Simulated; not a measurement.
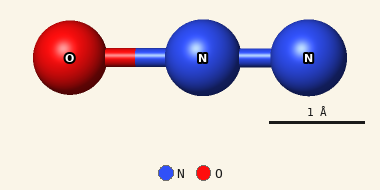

**Figure 1.** The structure as given in the input (ball-and-stick view, seen on its broad side). Bond lengths as drawn: N–N 1.12 Å and N–O 1.41 Å.

# Single-point calculation of N$_{2}$O

System: N$_{2}$O, SMILES N#[N+][O-].
Method: B97/LANL2DZ, RKS.

A bond length was changed on purpose from its optimised value.

**The input**
```yaml
basis:
  gaussian:
    orbitals: LANL2DZ.json
crystal:
  periodic: [false, false, false]
  atoms:
    - {symbol: "N", position_ang: [-0.617415, 1.208189, -0.202605]}
    - {symbol: "N", position_ang: [-0.114115, 0.223389, -0.037505]}
    - {symbol: O, position_ang: [0.520100, -1.017800, 0.170700]}
magnetization:
  spin_polarized: false
hamiltonian:
  xc: {name: B97}
```

Launched with:
```bash
dft run job.yaml --threads 1 --pin off --max-ram 2610MiB --events-out events.jsonl --progress --plain --runs-dir runs
```

**Log**
```
Functional definition: B97
  name "B97"
  parameter cx = 0.1943
  parameter cx0 = 0.8094
  parameter cx1 = 0.5073
  parameter cx2 = 0.7481
  parameter css0 = 0.1737
  parameter css1 = 2.3487
  parameter css2 = -2.4868
  parameter cos0 = 0.9454
  parameter cos1 = 0.7471
  parameter cos2 = -4.5961
  exchange = spin_sum(e_x_unif_s*poly(b97_u_x, cx0, cx1, cx2)) + cx*exact_x
  correlation = spin_sum(e_c_pw_same_spin*poly(b97_u_same, css0, css1, css2))
      + integral(e_c_pw_opposite_spin*poly(b97_u_opposite, cos0, cos1, cos2))
395 factors; integrals over basis functions are off by at most 4.8e-5 eV
mean field evaluation 1: about -5019.1982 eV, gradient 3.3e1 eV
mean field evaluation 2: about -5007.4725 eV, gradient 8.4e1 eV
mean field evaluation 4: about -5021.2093 eV, gradient 9.0e0 eV
mean field evaluation 8: about -5021.3749 eV, gradient 3.1e-2 eV
mean field -5021.37491339 eV, -184.5321244568 hartree, gradient 1.4e-5 eV, S^2 0.000000; 0 other end points of the search recorded, 0 dependent functions left out
reference -5021.37492279 eV, -184.5321248025 hartree; 11, 11 occupied and 16, 16 virtual orbitals, 395 factors
Total energy: -5021.37492279 eV, -184.5321248025 hartree
```

**Summary**

- outcome: converged
- total energy: −184.532125 hartree
- basis functions: 27
- SCF solution under orbital rotations: stable
- hardware: 1 thread of Arm Neoverse V1, 24 GiB of memory available, shared host
- wall time: 0.91 s
- peak memory: 0.087 GiB
